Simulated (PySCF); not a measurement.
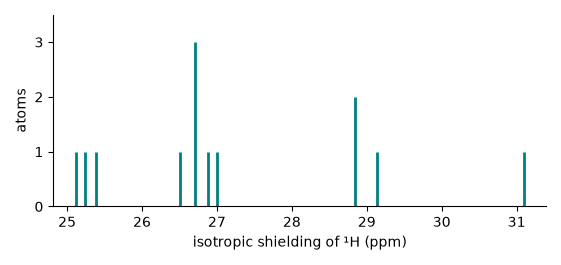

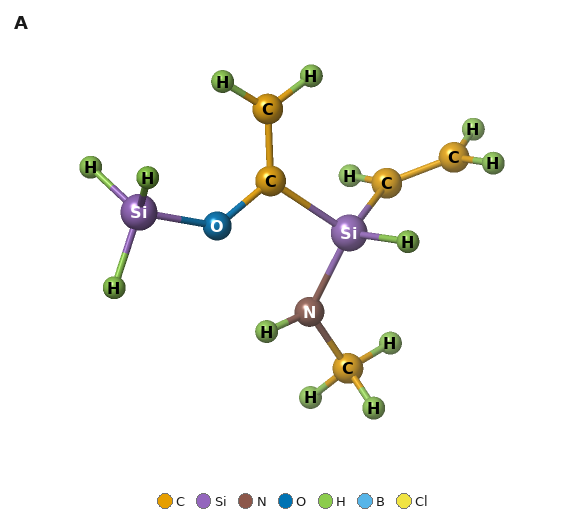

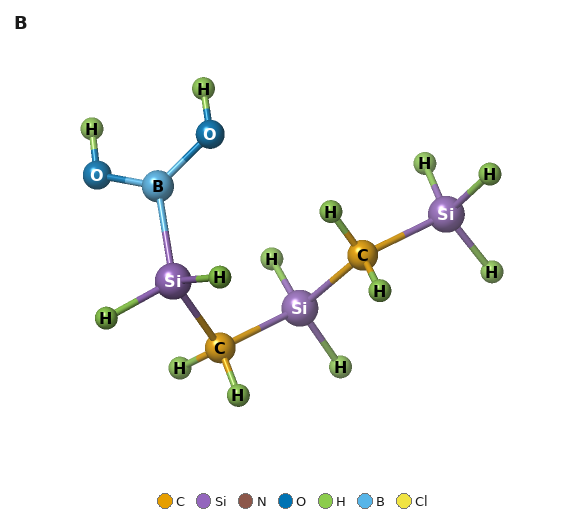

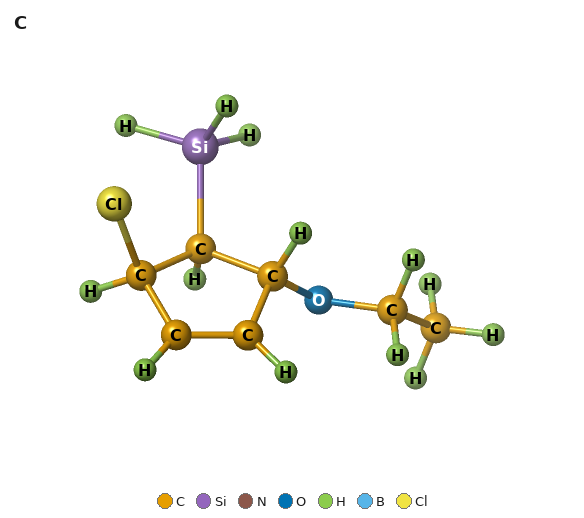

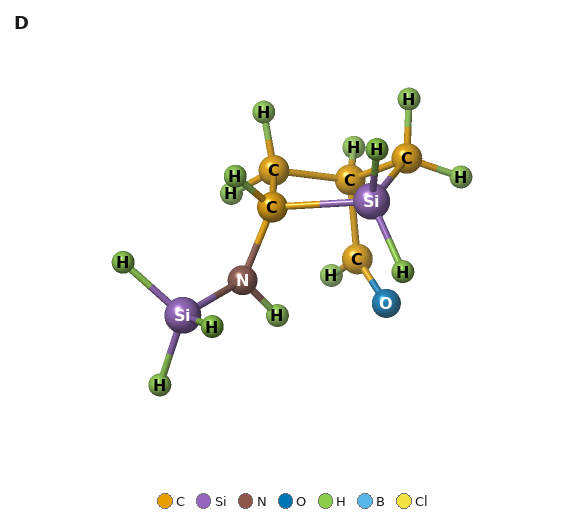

The sticks are computed shieldings of one of the molecules, for one fixed geometry (GFN2-xTB) with near-equal lines merged to their mean. Low shielding means a high chemical shift. Method: GIAO PBE0/pcSseg-1 NMR shielding, non-relativistic, gas phase (PySCF 2.14.0).

Match the spectrum to a structure.

A, `C=C[Si@H](NC)C(=C)O[SiH3]`. Its 13 H atoms give lines at 25.11, 25.24, 25.38, 26.51, 26.71 (3 atoms), 26.89, 27.00, 28.84 (2 atoms), 29.14, 31.09 ppm.

The geometry is semi-empirical. Around B, Si such bond lengths and angles can be off by a tenth of an ångström or more and by several degrees, and values that hang on the shape move with them.

Timing: 4 timed runs behind this (PBE0/pcSseg-1 NMR shielding; inputs of 21 to 23 atoms) took 52 s to 1.8 min of wall time each, on one thread of various Arm Neoverse processors. The hosts were shared, so the times are rough.
